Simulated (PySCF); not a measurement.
# One shape, several levels: CH3FMoO3 (SMILES C[O][Mo](=[O])(=[O])[F])

We compute a comparison of 6 runs (HF/STO-3G, HF/3-21G, HF/def2-SVP, BLYP/def2-SVP, PBE0/def2-SVP, BLYP/def2-SVPD) of CH3FMoO3. Input form: a Python script.

Program for the calculation: PySCF 2.14.0.

## (1) The molecule

CH3FMoO3 has 9 atoms, charge 0, and is taken as a singlet. SMILES: `C[O][Mo](=[O])(=[O])[F]`. The coordinates come from a PBE0-D4/def2-TZVP relaxation. This is one conformer, not always the lowest.

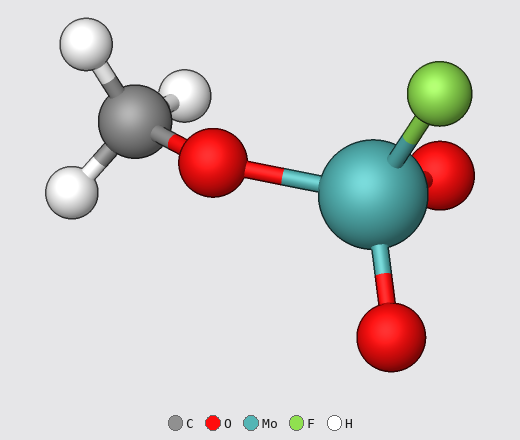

The structure, seen from a chosen angle (carbon grey, oxygen red, molybdenum teal, fluorine green, hydrogen white).

## (2) Energy and forces at HF/STO-3G (run 1)

mol.xyz

```xyz
9

C      0.197300    -1.219100     0.964400
O      0.471000     0.075800     0.477700
Mo    -0.099500     1.167500    -0.884500
O     -1.179300     0.314300    -1.835400
O      1.207500     1.592000    -1.839800
F     -0.907900     2.679800    -0.194200
H      1.091400    -1.836100     0.852800
H     -0.633100    -1.674800     0.418700
H     -0.059200    -1.145700     2.023400
```

calc.py

```python
from pyscf import gto

molecule = gto.M(
    atom='mol.xyz',
    verbose=3,
    basis='sto-3g',
    charge=0,
    max_memory=1860,
)

calc0 = molecule.RHF()
calc0.conv_tol = 1e-10
calc0.kernel()
if not calc0.converged:
    calc0 = calc0.newton().run(calc0.mo_coeff, calc0.mo_occ)

energy = calc0.e_tot
print(f'total energy: {energy:.8f} hartree')
grad = calc0.nuc_grad_method().kernel()
calc0.analyze()
```

The run is started by

```
OMP_NUM_THREADS=1 python calc.py
```

The log of the run:

```text
converged SCF energy = -4294.84459747195
total energy: -4294.84459747 hartree
--------------- RHF gradients ---------------
         x                y                z
0 C     0.0022144635    -0.0075514714     0.0063946072
1 O     0.0035616291    -0.0363690886     0.0264181580
2 Mo     0.0008378948     0.0071422898     0.0446944082
3 O    -0.0544638499    -0.0468831187    -0.0428880040
4 O     0.0686302812     0.0225418782    -0.0473171639
5 F    -0.0231465671     0.0439866891     0.0201800870
6 H    -0.0003762059     0.0060591496    -0.0014182961
7 H     0.0011971730     0.0063127985    -0.0024490422
8 H     0.0015451812     0.0047608735    -0.0036147541
----------------------------------------------
**** MO energy ****
MO #1   energy= -713.851170432347  occ= 2
MO #2   energy= -100.933266829919  occ= 2
MO #3   energy= -94.2286622388215  occ= 2
MO #4   energy= -94.2285513960304  occ= 2
MO #5   energy= -94.2276593941797  occ= 2
MO #6   energy= -25.8792910876919  occ= 2
MO #7   energy= -20.2494093015795  occ= 2
MO #8   energy= -20.2463834036018  occ= 2
MO #9   energy= -20.2343716688438  occ= 2
MO #10  energy= -18.139953911516   occ= 2
MO #11  energy= -15.3897460477945  occ= 2
MO #12  energy= -15.3883653362584  occ= 2
MO #13  energy= -15.3870142340922  occ= 2
MO #14  energy= -11.119618942883   occ= 2
MO #15  energy= -8.97979070136975  occ= 2
MO #16  energy= -8.9763938013421   occ= 2
MO #17  energy= -8.97482952643936  occ= 2
MO #18  energy= -8.97406050090847  occ= 2
MO #19  energy= -8.97392279625078  occ= 2
MO #20  energy= -2.87487275678882  occ= 2
MO #21  energy= -1.95863603856385  occ= 2
MO #22  energy= -1.94634592318736  occ= 2
MO #23  energy= -1.93075965422438  occ= 2
MO #24  energy= -1.41476334387102  occ= 2
MO #25  energy= -1.26043876336583  occ= 2
MO #26  energy= -1.15167025195004  occ= 2
MO #27  energy= -1.14031596070687  occ= 2
MO #28  energy= -0.888478168563681 occ= 2
MO #29  energy= -0.604601633552213 occ= 2
MO #30  energy= -0.59866171321685  occ= 2
MO #31  energy= -0.560411407854023 occ= 2
MO #32  energy= -0.512604066172268 occ= 2
MO #33  energy= -0.506768798364089 occ= 2
MO #34  energy= -0.483861907370773 occ= 2
MO #35  energy= -0.4753214157144   occ= 2
MO #36  energy= -0.452729810926272 occ= 2
MO #37  energy= -0.401659886946719 occ= 2
MO #38  energy= -0.391205654463073 occ= 2
MO #39  energy= -0.368988906057083 occ= 2
MO #40  energy= -0.340900770716927 occ= 2
MO #41  energy= -0.335630867409137 occ= 2
MO #42  energy= -0.328997256559473 occ= 2
MO #43  energy= 0.198883418028043  occ= 0
MO #44  energy= 0.215975452681933  occ= 0
MO #45  energy= 0.271930569988169  occ= 0
MO #46  energy= 0.300701496687907  occ= 0
MO #47  energy= 0.310523285731769  occ= 0
MO #48  energy= 0.411068926096455  occ= 0
MO #49  energy= 0.585786201664046  occ= 0
MO #50  energy= 0.668278454743831  occ= 0
MO #51  energy= 0.679723837746977  occ= 0
MO #52  energy= 0.687864161851427  occ= 0
MO #53  energy= 0.701016161879532  occ= 0
MO #54  energy= 0.753311460619368  occ= 0
MO #55  energy= 0.78939204767082   occ= 0
 ** Mulliken atomic charges  **
charge of    0C =      0.01586
charge of    1O =     -0.43089
charge of    2Mo =      1.43468
charge of    3O =     -0.39362
charge of    4O =     -0.40255
charge of    5F =     -0.34094
charge of    6H =      0.04033
charge of    7H =      0.03658
charge of    8H =      0.04056
Dipole moment(X, Y, Z, Debye): -0.28012, -1.33967,  1.69427
```

It took 17 s on 1 thread of Intel Xeon at 2.50GHz (Skylake/Cascade Lake), shared host; peak memory 0.13 GiB.

## (3) Energy and forces at HF/3-21G (run 2)

input.py

```python
from pyscf import gto, scf

system = gto.M(
    atom=[
    ('C', (0.197300, -1.219100, 0.964400)),
    ('O', (0.471000, 0.075800, 0.477700)),
    ('Mo', (-0.099500, 1.167500, -0.884500)),
    ('O', (-1.179300, 0.314300, -1.835400)),
    ('O', (1.207500, 1.592000, -1.839800)),
    ('F', (-0.907900, 2.679800, -0.194200)),
    ('H', (1.091400, -1.836100, 0.852800)),
    ('H', (-0.633100, -1.674800, 0.418700)),
    ('H', (-0.059200, -1.145700, 2.023400)),
],
    max_memory=1860,
    basis='3-21g',
    verbose=4,
    spin=0,
)

mf = scf.RHF(system)
mf.conv_tol = 1e-10
mf.kernel()
if not mf.converged:
    mf = mf.newton().run(mf.mo_coeff, mf.mo_occ)

energy = mf.e_tot
print(f'total energy: {energy:.8f} hartree')
grad = mf.nuc_grad_method().kernel()
dip = mf.dip_moment()
pop, q = mf.mulliken_pop()
```

The run is started by

```
OMP_NUM_THREADS=1 python input.py
```

The log of the run:

```text
PySCF version 2.14.0

[... 83 lines left out ...]
converged SCF energy = -4318.22451783205
total energy: -4318.22451783 hartree
[... 11 lines left out ...]
Dipole moment(X, Y, Z, Debye): -0.13107, -2.91500,  2.58011
[... 58 lines left out ...]
pop of  3 O 2px           0.66347
pop of  3 O 2py           0.61746
pop of  3 O 2pz           0.71038
pop of  3 O 3px           0.84321
pop of  3 O 3py           0.81817
pop of  3 O 3pz           0.88772
pop of  4 O 1s            1.98695
pop of  4 O 2s            0.44230
pop of  4 O 3s            1.55326
pop of  4 O 2px           0.65006
pop of  4 O 2py           0.64039
pop of  4 O 2pz           0.69989
pop of  4 O 3px           0.80961
pop of  4 O 3py           0.85823
pop of  4 O 3pz           0.87866
pop of  5 F 1s            1.98488
pop of  5 F 2s            0.44317
pop of  5 F 3s            1.55031
pop of  5 F 2px           0.83243
pop of  5 F 2py           0.78886
pop of  5 F 2pz           0.82083
pop of  5 F 3px           1.02765
pop of  5 F 3py           1.00211
pop of  5 F 3pz           1.02189
pop of  6 H 1s            0.47905
pop of  6 H 2s            0.28830
pop of  7 H 1s            0.48035
pop of  7 H 2s            0.30086
pop of  8 H 1s            0.47839
pop of  8 H 2s            0.28958
 ** Mulliken atomic charges  **
charge of    0C =     -0.23596
charge of    1O =     -0.77203
charge of    2Mo =      1.83652
charge of    3O =     -0.52053
charge of    4O =     -0.51934
charge of    5F =     -0.47213
charge of    6H =      0.23265
charge of    7H =      0.21879
charge of    8H =      0.23204
```

Run time: 16 s. Hardware: 1 thread of Intel Xeon at 2.50GHz (Skylake/Cascade Lake), shared host; peak memory 0.17 GiB.

Runs 3 to 5 aren't shown in full; the table further down has their settings and results.

## (4) Energy and gradient at BLYP/def2-SVPD (core potential) (run 6)

input.py, as its differences from that of step 3:

```diff
@@ -1,4 +1,5 @@
-from pyscf import gto, scf
+# C[O][Mo](=[O])(=[O])[F]
+from pyscf import gto, dft
 
-system = gto.M(
+mol = gto.M(
     atom=[
@@ -15,8 +16,10 @@
     max_memory=1860,
-    basis='3-21g',
-    verbose=4,
-    spin=0,
+    charge=0,
+    ecp={'Mo': 'def2-svp'},
+    verbose=3,
+    basis='def2-svpd',
 )
 
-mf = scf.RHF(system)
+mf = dft.RKS(mol, xc='blyp')
+mf.grids.level = 5
 mf.conv_tol = 1e-10
@@ -26,6 +29,5 @@
 
-energy = mf.e_tot
-print(f'total energy: {energy:.8f} hartree')
+e_final = mf.e_tot
+print(f'total energy: {e_final:.8f} hartree')
 grad = mf.nuc_grad_method().kernel()
-dip = mf.dip_moment()
-pop, q = mf.mulliken_pop()
+mf.analyze()
```

The run is started by

```
OMP_NUM_THREADS=1 python input.py
```

The log of the run:

```text
converged SCF energy = -433.493739354436
[... 14 lines left out ...]
MO #5   energy= -10.0111763121855  occ= 2
[... 14 lines left out ...]
MO #20  energy= -0.403630110458001 occ= 2
[... 14 lines left out ...]
MO #35  energy= 0.00500882887536083 occ= 0
[... 14 lines left out ...]
MO #50  energy= 0.188160227764022  occ= 0
[... 14 lines left out ...]
MO #65  energy= 0.317658027491248  occ= 0
[... 14 lines left out ...]
MO #80  energy= 0.489651423975467  occ= 0
[... 14 lines left out ...]
MO #95  energy= 0.676653186533748  occ= 0
[... 14 lines left out ...]
MO #110 energy= 1.05043692637677   occ= 0
[... 14 lines left out ...]
MO #125 energy= 1.51674766668112   occ= 0
[... 14 lines left out ...]
MO #140 energy= 1.96390879345956   occ= 0
[... 14 lines left out ...]
MO #155 energy= 2.81751586695767   occ= 0
[... 14 lines left out ...]
MO #170 energy= 39.0472938105972   occ= 0
[... 10 lines left out ...]
Dipole moment(X, Y, Z, Debye): -0.01197, -2.49265,  2.80276
```

Run time: 3.3 min. Hardware: 1 thread of Intel Xeon at 2.50GHz (Skylake/Cascade Lake), shared host; peak memory 2.2 GiB.

## (5) The series

```
run                            level  core potential  integration grid   energy (Eh)  dipole moment (D)  HOMO energy (eV)  LUMO energy (eV)  wall time
  1                        HF/STO-3G               –                 –  -4294.844597               2.18             -8.95              5.41       17 s
  2                         HF/3-21G               –                 –  -4318.224518               3.90            -12.95              0.37       16 s
  3     HF/def2-SVP (core potential)        def2-svp                 –   -430.927291               4.00            -13.41              0.85       42 s
  4   BLYP/def2-SVP (core potential)        def2-svp                 5   -433.465000               3.67             -7.42             -2.92    1.9 min
  5   PBE0/def2-SVP (core potential)        def2-svp                 5   -433.109020               3.78             -9.30             -2.44    2.1 min
  6  BLYP/def2-SVPD (core potential)        def2-svp                 5   -433.493739               3.75             -7.70             -3.23    3.3 min
```

## (6) Summary of results

| quantity | value |
| --- | --- |
| run 6: total energy | -433.49374 Eh |
| run 6: dipole moment | 3.75 D |
| run 6: HOMO energy | -7.70 eV |
| run 6: LUMO energy | -3.23 eV |
| run 6: HOMO–LUMO gap | 4.47 eV |
| run 6: largest force on an atom | 2.265 eV/Å |

**Reading.** The dipole moment (its size) runs from 2.18 D (HF/STO-3G) to 4.00 D (HF/def2-SVP). The two ends differ in basis and core potential. The HOMO–LUMO gap runs from 4.47 eV (BLYP/def2-SVPD) to 14.36 eV (HF/STO-3G). The two ends differ in method and basis and core potential. Totals of different functionals can't be ranked against each other. Some runs of one species differ in core potentials or relativity; totals across that change don't compare. In run 1 the basis is minimal, so the values are rough. In runs 1, 2 relativity is left out where basis or elements ask for it. All runs together took 8.5 min, the longest 3.3 min.
